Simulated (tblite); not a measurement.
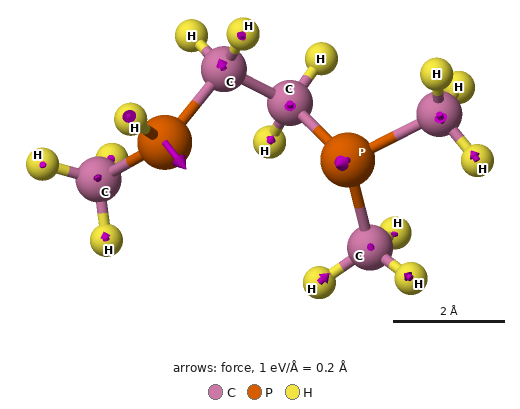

Starting geometry of C5H14P2 with the computed forces as purple arrows. A ball-and-stick model, seen at a tilt.

Level of theory: GFN2-xTB geometry optimisation, gas phase in tblite. 

Is this structure relaxed? If not, where do the atoms go?

It isn't relaxed: the largest force vector, on a P atom, is 3.58 eV/Å. The final displacements have little in common with the starting forces (cosine between the two patterns 0.14). The atom that moves furthest after the best rigid fit is an H atom (1.66 Å). By element the largest moves are H 1.66 Å, C 1.20 Å, P 0.85 Å. Some distances before and after: P–P 3.344 → 2.737 Å, C–P 1.881 → 1.840 Å, C–H 1.127 → 1.089 Å, H–P 1.445 → 1.411 Å. Among the angles between lasting bonds that change: C–P–H 113.6° → 95.0°, C–P–H 111.1° → 94.8°, C–P–C 112.9° → 100.0°. Among other motions, groups turn about C–P by about 45°, C–C by about 35°. Over 211 geometry steps the energy falls by 41.0 kcal/mol. Cost: 1.3 s on 1 thread of Arm Neoverse V2 (shared host).
